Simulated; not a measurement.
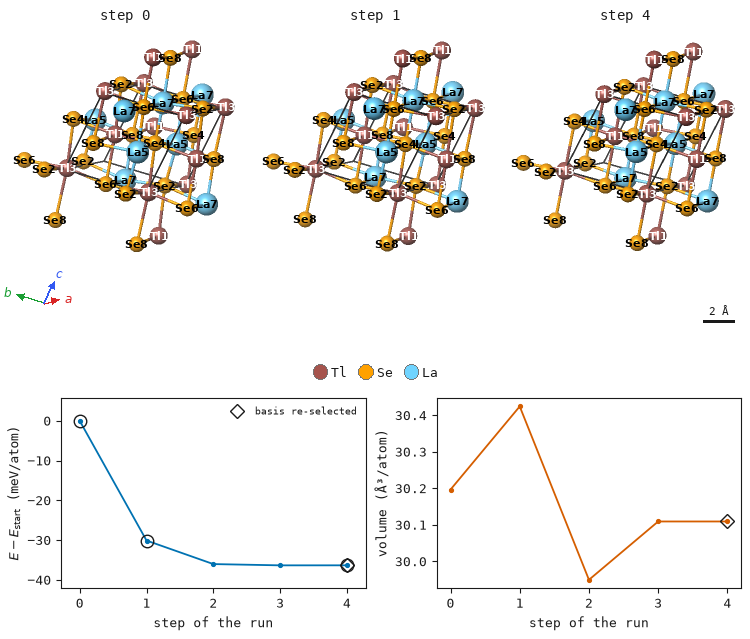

Frames of a relaxation of solid LaTlSe2 (a generated structure, set up in P1), marked on the history of the run. A ball-and-stick model of the cell of the calculation, reduced to other axes, seen from a free direction. Lengths and directions refer to the drawn axes.

Case: shaken.

All numbers below come from DFT, PBEsol, plane waves, PAW.

The input:
```yaml
crystal:
  lattice:
    - [-3.1757389738, 3.0641795636, 6.4537077959]
    - [2.9693175442, -3.0761913858, 6.3593740238]
    - [3.1744618162, 3.0749142283, -6.459536317]
  atoms:
    - { symbol: Tl, position: [0.7776549544, 0.2487978793, 0.5277513009] }
    - { symbol: Se, position: [0.4931265729, 0.0072265755, 0.5346149898] }
    - { symbol: Tl, position: [0.0227647279, -0.0168969604, 0.0183750516] }
    - { symbol: Se, position: [0.7283300463, 0.7341352775, 0.0020717804] }
    - { symbol: La, position: [0.2595312728, 0.723820062, 0.4776996005] }
    - { symbol: Se, position: [0.0219065128, 0.5081313141, 0.5016229198] }
    - { symbol: La, position: [0.5045903223, 0.5017869451, -0.0184710868] }
    - { symbol: Se, position: [0.2810858339, 0.2802460435, 0.0146127131] }
kpoints:
  mp_grid: { grid: [4, 4, 4] }
hamiltonian:
  xc: pbesol
scf:
  occupations: { method: fermi_dirac, width: 0.05 }
relax:
  f_tol: 0.01
  cell: {}
  max_steps: 120
```

Command:
```bash
dft run input.yaml --threads 4 --pin off --max-ram 4608MiB --backend cpu --events-out ev --progress --plain --runs-dir out
```

Describe the path.

Answer. After 3 accepted moves (4 points after the start) the energy has fallen by 36.3 meV per atom. The largest force component goes from 1.2 to 0.0041 eV/Å. Pressure: 0.67 GPa at the start and 0.00 GPa at the end. At 1 point the geometry stayed and the basis and grid were re-selected for the new cell (energy shift of less than 0.05 meV per atom at most each time). La7 moves most relative to the cell: 0.19 Å roughly along [3 2 2]. By element the largest moves are La 0.19 Å, Se 0.17 Å, Tl 0.15 Å. The volume changes by −0.3 %, with a 6.139 → 6.158 Å (+0.3 %), b 6.145 → 6.157 Å (+0.2 %), c 7.652 → 7.701 Å (+0.6 %), α 112.0° → 113.5°. Near-neighbour distances that change, for instance: Se2–La7 3.323 → 3.087 Å, La5–Se8 2.872 → 3.088 Å, La5–Se8 (another image) 3.295 → 3.087 Å, Tl3–Se8 3.584 → 3.414 Å. Bond angles that change, for instance: Se2–La5–Se6 171.0° → 180.0°, La5–Se2–La7 102.1° → 94.3°, Tl1–Se4–La5 82.3° → 89.7°. The space group (tolerance 0.01 Å) goes from P1 (No. 1) to I4_1/amd (No. 141). From step 0 to 1: La7 moves most (0.19 Å), volume +0.8 %, energy −30.1 meV per atom. From step 1 to 4: Se and Tl atoms move most (0.08 Å), volume −1.0 %, energy −6.2 meV per atom.

The PBEsol relaxation behind this (8 atoms in its input) took 80 s on 4 threads of Arm Neoverse V1, with a peak memory of 0.95 GiB. The host was shared, and the program was a development build.
